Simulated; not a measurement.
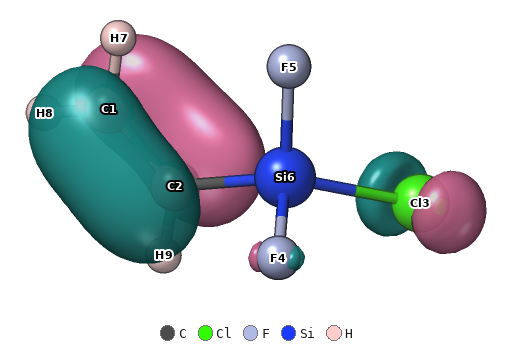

The picture shows: C$_{2}$H$_{3}$ClF$_{2}$Si (SMILES C=C[Si](F)(F)Cl). The HOMO at ±0.15 Å⁻³ᐟ² (teal and pink are the two phases), seen at a tilt.

Geometry: B3LYP/6-31G*.

These are results of isolated molecule in a Gaussian basis; Kohn-Sham density functional theory, functional PBE0, not measurements.

```yaml
atoms:
  - { symbol: C, position_ang: [-1.1124, -0.9412, 2.8976] }
  - { symbol: C, position_ang: [-1.0076, -0.0977, 1.8620] }
  - { symbol: Cl, position_ang: [-2.6753, 2.4866, 0.8677] }
  - { symbol: F, position_ang: [0.1329, 2.5200, 1.7733] }
  - { symbol: F, position_ang: [-1.6043, 2.0273, 3.6069] }
  - { symbol: Si, position_ang: [-1.2145, 1.7151, 2.0865] }
  - { symbol: H, position_ang: [-1.3271, -0.5918, 3.9048] }
  - { symbol: H, position_ang: [-0.9899, -2.0163, 2.7809] }
  - { symbol: H, position_ang: [-0.7950, -0.4923, 0.8687] }
```

### Describe this orbital and give its energy.

By Hirshfeld shares it lies mainly on C2 (about 40 %), C1 (about 40 %) and Cl3 (about 10 %); π-bonding across C2–C1. Its energy is −8.88 eV.

The run behind this (9 atoms in its input) took 2.9 s on 2 threads of Intel Xeon 6975P-C (Granite Rapids). The command was `dft run input.yaml --threads 2 --pin off --max-ram 4350MiB --events-out events.jsonl --progress --plain --runs-dir runs`. The host was shared, so the time is rough. The program was a development build.
